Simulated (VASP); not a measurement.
**A VASP study of CO2 (r2SCAN): structure first, properties next**

Aim: relax CO2, then compute properties on the relaxed cell. The steps: relaxing cell and atoms (r2SCAN), second relaxation, single point with fields (r2SCAN), band structure (r2SCAN), density of states (r2SCAN), zone-centre phonons (r2SCAN), volume scan with r2SCAN and fit for r2SCAN. The start is a computed cell from the Materials Project.

Main program and level: VASP 6.6.1; r2SCAN; plane waves and PAW (C, O).

### Step 1. Starting point

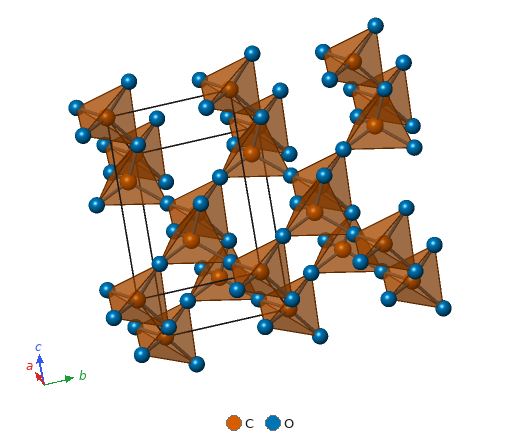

The starting structure, seen from a free direction (carbon orange, oxygen blue). 1×2×1 cells are drawn. This picture shows the conventional cell, with its axes. Some periodic images of atoms are drawn too.

As a file:

```xyz
6
Lattice="-1.9747 1.9747 3.0141 1.9747 -1.9747 3.0141 1.9747 1.9747 -3.0141" Properties=species:S:1:pos:R:3 pbc="T T T"
C     0.0000    1.9747    1.5070
C     0.0000    0.0000    0.0000
O    -0.9874    1.3223    2.2605
O     2.9621    0.6525   -0.7535
O     0.6525    0.9874    0.7535
O     1.3223    0.9874    3.7676
```

### Step 2. Relaxing cell and atoms (r2SCAN)

Properties are meant for the cell that this level of theory prefers, so cell and atoms are relaxed first (ISIF = 3) until forces and stress are small; EDIFFG sets the threshold. r2SCAN adds the kinetic-energy density, costs more than a GGA and is run with LASPH.

Input file INCAR:

```
SYSTEM = CO2
PREC = Accurate
ENCUT = 520
EDIFF = 1E-06
NELM = 100
ISMEAR = 0
SIGMA = 0.05
LREAL = .FALSE.
ALGO = Normal
METAGGA = R2SCAN
LASPH = .TRUE.
NBANDS = 22
LORBIT = 11
LWAVE = .FALSE.
LCHARG = .FALSE.
KPAR = 4
IBRION = 2
NSW = 60
ISIF = 3
EDIFFG = -0.01
```

Input file POSCAR:

```
CO2
1.0
   -1.9747270000      1.9747270000      3.0140580000
    1.9747270000     -1.9747270000      3.0140580000
    1.9747270000      1.9747270000     -3.0140580000
C O
2 4
Direct
    0.7500000000      0.2500000000      0.5000000000
    0.0000000000      0.0000000000      0.0000000000
    0.7097980000      0.1250000000      0.0847980000
    0.0402020000      0.6250000000      0.9152020000
    0.3750000000      0.2902020000      0.4152020000
    0.8750000000      0.9597980000      0.5847980000
```

Input file KPOINTS:

```
Automatic mesh
0
Gamma
8 8 8
0 0 0
```

PAW data sets: C and O (PBE family, release 64).

Launch:

```console
mpirun -np 4 vasp_std
```

The log of the run:

```text
[banner, memory and clock lines left out]
running    4 mpi-ranks, on    1 nodes
 distrk:  each k-point on    1 cores,    4 groups
 distr:  one band on    1 cores,    1 groups

 POSCAR found type information on POSCAR C O
 POSCAR found :  2 types and       6 ions
|                                                                             |
|               ----> ADVICE to this user running VASP <----                  |
|                                                                             |
|     You enforced a specific xc type in the INCAR file but a different       |
|     [... a line on the potential file left out ...]
|     I HOPE YOU KNOW WHAT YOU ARE DOING!                                     |
|                                                                             |

 LDA part: xc-table for (None), standard interpolation
 POSCAR, INCAR and KPOINTS ok, starting setup
 FFT: planning ... GRIDC
 FFT: planning ... GRID_SOFT
 FFT: planning ... GRID
 WAVECAR not read
 entering main loop
       N       E                     dE             d eps       ncg     rms          rms(c)
DAV:   1     0.153300851455E+03    0.15330E+03   -0.19116E+04  2596   0.147E+03
DAV:   2    -0.561620658594E+02   -0.20946E+03   -0.20318E+03  3504   0.325E+02
DAV:   3    -0.636297713717E+02   -0.74677E+01   -0.74398E+01  3298   0.630E+01
DAV:   4    -0.636918991484E+02   -0.62128E-01   -0.62078E-01  3166   0.650E+00
DAV:   5    -0.636928259832E+02   -0.92683E-03   -0.92659E-03  3238   0.763E-01    0.120E+01
DAV:   6    -0.491807708772E+02    0.14512E+02   -0.47361E+00  3268   0.171E+01    0.555E+00
DAV:   7    -0.493022534567E+02   -0.12148E+00   -0.12691E+00  3208   0.864E+00    0.291E+00
DAV:   8    -0.493536766779E+02   -0.51423E-01   -0.10183E-01  2962   0.300E+00    0.838E-01
DAV:   9    -0.493504110713E+02    0.32656E-02   -0.41139E-02  3202   0.168E+00    0.178E-01
DAV:  10    -0.493507080730E+02   -0.29700E-03   -0.32165E-03  3160   0.455E-01    0.105E-01
DAV:  11    -0.493506444336E+02    0.63639E-04   -0.29301E-04  3154   0.153E-01    0.292E-02
DAV:  12    -0.493506429062E+02    0.15274E-05   -0.54279E-05  3202   0.579E-02    0.766E-03
DAV:  13    -0.493506435255E+02   -0.61935E-06   -0.26173E-06  2738   0.144E-02
   1 F= -.49350644E+02 E0= -.49350644E+02  d E =-.493506E+02
 curvature:   0.00 expect dE= 0.000E+00 dE for cont linesearch  0.000E+00
 trial: gam= 0.00000 g(F)=  0.429E-02 g(S)=  0.715E-01 ort = 0.000E+00 (trialstep = 0.100E+01)
 search vector abs. value=  0.758E-01
 bond charge predicted
       N       E                     dE             d eps       ncg     rms          rms(c)
DAV:   1    -0.495168876960E+02   -0.16624E+00   -0.68850E+00  3112   0.230E+01    0.318E+00
DAV:   2    -0.493621212028E+02    0.15477E+00   -0.42751E-01  2974   0.545E+00    0.112E+00
DAV:   3    -0.493425425938E+02    0.19579E-01   -0.77765E-02  3214   0.196E+00    0.322E-01
DAV:   4    -0.493405077191E+02    0.20349E-02   -0.44694E-03  3244   0.609E-01    0.126E-01
DAV:   5    -0.493403189163E+02    0.18880E-03   -0.93274E-04  3142   0.248E-01    0.238E-02
DAV:   6    -0.493403303943E+02   -0.11478E-04   -0.86770E-05  3130   0.730E-02    0.118E-02
DAV:   7    -0.493403329228E+02   -0.25285E-05   -0.52217E-06  3260   0.200E-02    0.401E-03
DAV:   8    -0.493403333464E+02   -0.42365E-06   -0.16736E-07  1790   0.334E-03
   2 F= -.49340333E+02 E0= -.49340333E+02  d E =0.103102E-01
[...]
3 F= -.49367825E+02 E0= -.49367825E+02  d E =-.171811E-01
[...]
4 F= -.49372807E+02 E0= -.49372807E+02  d E =-.498186E-02
 trial-energy change:   -0.004982  1 .order   -0.004980   -0.007296   -0.002664
 step:   1.4006(harm=  1.4006)  dis= 0.01098  next Energy=   -49.373571 (dE=-0.575E-02)
 bond charge predicted
       N       E                     dE             d eps       ncg     rms          rms(c)
DAV:   1    -0.493762111464E+02   -0.34050E-02   -0.45405E-01  2596   0.536E+00    0.425E-01
DAV:   2    -0.493739131800E+02    0.22980E-02   -0.13257E-02  3286   0.911E-01    0.154E-01
DAV:   3    -0.493735896558E+02    0.32352E-03   -0.90895E-04  3262   0.228E-01    0.592E-02
DAV:   4    -0.493735611798E+02    0.28476E-04   -0.10766E-04  3244   0.916E-02    0.130E-02
DAV:   5    -0.493735644078E+02   -0.32280E-05   -0.10720E-05  3124   0.266E-02    0.522E-03
DAV:   6    -0.493735654587E+02   -0.10509E-05   -0.92907E-07  1964   0.858E-03    0.188E-03
DAV:   7    -0.493735656261E+02   -0.16738E-06   -0.26783E-07  1532   0.443E-03
   5 F= -.49373566E+02 E0= -.49373566E+02  d E =-.574098E-02
 curvature:  -0.77 expect dE=-0.393E-04 dE for cont linesearch -0.917E-07
 trial: gam= 0.01700 g(F)=  0.267E-05 g(S)=  0.482E-04 ort =-0.328E-04 (trialstep = 0.991E+00)
 search vector abs. value=  0.524E-04
 reached required accuracy - stopping structural energy minimisation
```

Wall time 3.9 min (4 MPI ranks of AMD EPYC 7R43, shared host); peak memory 0.68 GiB; 16 min of CPU time.

Lines that name or quote the potential files are left out of all logs, and their timing lines are given in words.

Parts of OUTCAR (step 2):

```text
ion  position               nearest neighbor table
   1  0.750  0.250  0.500-   3 1.40   4 1.40   6 1.40   5 1.40
   2  0.000  0.000  0.000-   3 1.40   5 1.40   6 1.40   4 1.40
   3  0.710  0.125  0.085-   1 1.40   2 1.40
   4  0.040  0.625  0.915-   1 1.40   2 1.40
   5  0.375  0.290  0.415-   2 1.40   1 1.40
   6  0.875  0.960  0.585-   1 1.40   2 1.40

  LATTYP: Found a body centered tetragonal cell.
 ALAT       =     3.9494540000
 C/A-ratio  =     1.5263162959

 Subroutine GETGRP returns: Found  8 space group operations
 (whereof  4 operations were pure point group operations)

The static configuration has the point symmetry S_4 .
 The point group associated with its full space group is D_2d.

 Found     59 irreducible k-points:

   k-points           NKPTS =     59   k-points in BZ     NKDIM =     59   number of bands    NBANDS=     22

   dimension x,y,z NGX =    32 NGY =   32 NGZ =   32
   dimension x,y,z NGXF=    64 NGYF=   64 NGZF=   64

   ENCUT  =  520.0 eV  38.22 Ry    6.18 a.u.   7.64  7.64  7.64*2*pi/ulx,y,z

   NELECT =      32.0000    total number of electrons

 k-points in reciprocal lattice and weights: Automatic mesh
   0.00000000  0.00000000  0.00000000       0.002
   0.12500000 -0.00000000  0.00000000       0.016
   0.25000000 -0.00000000  0.00000000       0.016
   0.37500000 -0.00000000  0.00000000       0.016
   0.50000000 -0.00000000  0.00000000       0.008
   0.12500000  0.12500000  0.00000000       0.016
   0.25000000  0.12500000  0.00000000       0.031
   0.37500000  0.12500000  0.00000000       0.031
   0.50000000  0.12500000  0.00000000       0.031
[...]
-0.37500000 -0.37500000  0.37500000       0.004
   0.50000000  0.50000000  0.50000000       0.002

 average (electrostatic) potential at core
       1 -57.1790       2 -57.1790       3 -76.2506       4 -76.2506       5 -76.2506
       6 -76.2506

 E-fermi :   2.1963

 k-point     1 :       0.0000    0.0000    0.0000
  band No.  band energies     occupation
    ...
     12       0.6281      2.00000
     13       0.6281      2.00000
     14       1.0932      2.00000
     15       1.0932      2.00000
     16       1.5382      2.00000
     17      10.3715      0.00000
     18      12.0581      0.00000
     19      12.2409      0.00000
     20      12.2409      0.00000
     21      15.3094      0.00000
    ...

 k-point     2 :       0.1250   -0.0000    0.0000
  band No.  band energies     occupation
    ...
     12       0.4640      2.00000
     13       0.6884      2.00000
     14       0.8674      2.00000
     15       1.0923      2.00000
     16       1.4193      2.00000
     17      10.5617      0.00000
     18      12.1595      0.00000
     19      12.2270      0.00000
     20      12.4659      0.00000
     21      15.0686      0.00000
    ...

 k-point     3 :       0.2500   -0.0000    0.0000
  band No.  band energies     occupation
    ...
     12      -0.3954      2.00000
     13       0.3399      2.00000
     14       1.0081      2.00000
     15       1.1113      2.00000
     16       1.4870      2.00000
     17      10.9113      0.00000
     18      12.2170      0.00000
     19      12.2326      0.00000
     20      13.0376      0.00000
     21      14.8710      0.00000
    ...

  Total       -0.0487011     -0.0487011      0.0353755      0.0000000      0.0000000      0.0000000
  in kB       -1.7062757     -1.7062757      1.2394052      0.0000000      0.0000000      0.0000000
  external PRESSURE =      -0.7243821 kB  Pullay stress =       0.0000000 kB

  energy-cutoff  :      520.00
  volume of cell :       45.73
      direct lattice vectors                 reciprocal lattice vectors
    -1.962364861  1.962364861  2.968799978     0.000000000  0.254794615  0.168418217
     1.962364861 -1.962364861  2.968799978     0.254794615  0.000000000  0.168418217
     1.962364861  1.962364861 -2.968799978     0.254794615  0.254794615  0.000000000

 POSITION                                       TOTAL-FORCE (eV/Angst)
 -----------------------------------------------------------------------------------
      0.00000      1.96236      1.48440        -0.000000      0.000000     -0.000000
      0.00000     -0.00000      0.00000        -0.000000      0.000000      0.000000
     -0.98118      1.30616      2.22660        -0.000000     -0.003720      0.000000
      2.94355      0.65621     -0.74220        -0.000000      0.003720     -0.000000
      0.65621      0.98118      0.74220         0.003720      0.000000     -0.000000
      1.30616      0.98118      3.71100        -0.003720      0.000000      0.000000
 -----------------------------------------------------------------------------------
    total drift:                               -0.000001     -0.000001     -0.000002

  FREE ENERGIE OF THE ION-ELECTRON SYSTEM (eV)
  ---------------------------------------------------
  free  energy   TOTEN  =       -49.3735656261 eV

  energy  without entropy=      -49.3735656261  energy(sigma->0) =      -49.37356563

 reached required accuracy - stopping structural energy minimisation

 total charge
# of ion       s       p       d       tot
------------------------------------------
    1        0.799   1.547   0.000   2.346
    2        0.799   1.547   0.000   2.346
    3        1.574   3.649   0.000   5.223
    4        1.574   3.649   0.000   5.223
    5        1.574   3.649   0.000   5.223
    6        1.574   3.649   0.000   5.223
--------------------------------------------------
tot          7.894  17.690   0.000  25.583

[... 3 further parts left out ...]
```

CONTCAR:

```
CO2
   1.00000000000000
    -1.9623648608011806    1.9623648608011806    2.9687999778322345
     1.9623648608011806   -1.9623648608011806    2.9687999778322345
     1.9623648608011806    1.9623648608011806   -2.9687999778322345
  C               O
     2     4
Direct
     0.7500000000000000    0.2500000000000000    0.5000000000000000
     0.0000000000000000    0.0000000000000000    0.0000000000000000
     0.7078022143513051    0.1250000000000000    0.0828022143513051
     0.0421977856486949    0.6250000000000000    0.9171977856486949
     0.3750000000000000    0.2921977856486949    0.4171977856486949
     0.8750000000000000    0.9578022143513051    0.5828022143513051
```

The gap is read on the k-mesh alone, so it is an upper bound where the band edges lie off the mesh. The PAW data sets were made with PBE, which is usual practice but a small mismatch for other functionals. The run keeps the 8 symmetry operations of its start, so it cannot find a distortion of lower symmetry.

Step by step:

```tsv
step	energy less that of the first step (eV)	largest force (eV/Å)	pressure (GPa)	volume (Å³)
1	0.0000	0.1491	-5.82	47.01
2	0.0103	0.6138	7.24	45.10
3	-0.0172	0.1778	-0.34	46.16
4	-0.0222	0.0680	-0.17	45.89
5	-0.0229	0.0037	-0.07	45.73
```

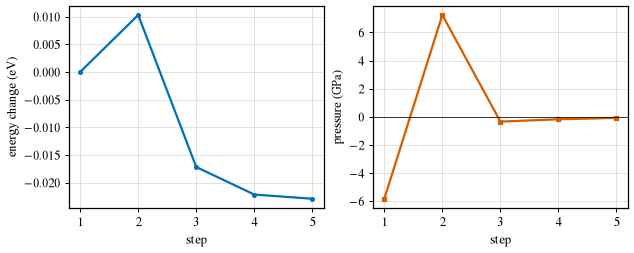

Energy and pressure along the relaxation.

```tsv
conventional cell, symmetrised	before	after	change
a (Å)	3.949	3.925	-0.6 %
b (Å)	3.949	3.925	-0.6 %
c (Å)	6.028	5.938	-1.5 %
volume (Å³/atom)	7.84	7.62	-2.7 %
```

Final coordinates:

```xyz
6
Lattice="-1.9624 1.9624 2.9688 1.9624 -1.9624 2.9688 1.9624 1.9624 -2.9688" Properties=species:S:1:pos:R:3 pbc="T T T"
C     0.0000    1.9624    1.4844
C     0.0000    0.0000    0.0000
O    -0.9812    1.3062    2.2266
O     2.9435    0.6562   -0.7422
O     0.6562    0.9812    0.7422
O     1.3062    0.9812    3.7110
```

This step gave:

```
electrons                       : 32
bands                           : 22
irreducible k-points            : 59
symmetry operations             : 8
free energy (TOTEN)             : -49.37 eV
Fermi energy                    : 2.196 eV
pressure                        : -0.07244 GPa
metallic                        : no
valence top at k                : 0.5, 0, 0
conduction bottom at k          : 0, 0, 0
least direct gap at k           : 0, 0, 0
SCF cycles over all ionic steps : 42
gap on the k-mesh               : 8.441 eV
least direct gap on the k-mesh  : 8.833 eV
```

It ends with a largest force of 0.004 eV/Å and a pressure of -0.07 GPa.

(Continued in part 2 of 5.)

[Lines on the potential files, build, host, timing and source positions are cut from VASP's logs without a mark.]

[Logs are printed without paths, hosts, clocks, repeated set-up lines and the standing remarks that a program may print on its own settings, such as how far it seeks lower states.]

[Hosts, paths, dates, database ids (printed as entryN), source tags and the programs' standing remarks are cut or masked in the printed files.]

[A measured line is paired with the nearest computed mode of its activity, which favours agreement.]

[In band tables of VASP the shares of atoms and orbitals are scaled to a sum of 1 inside the atoms' spheres.]
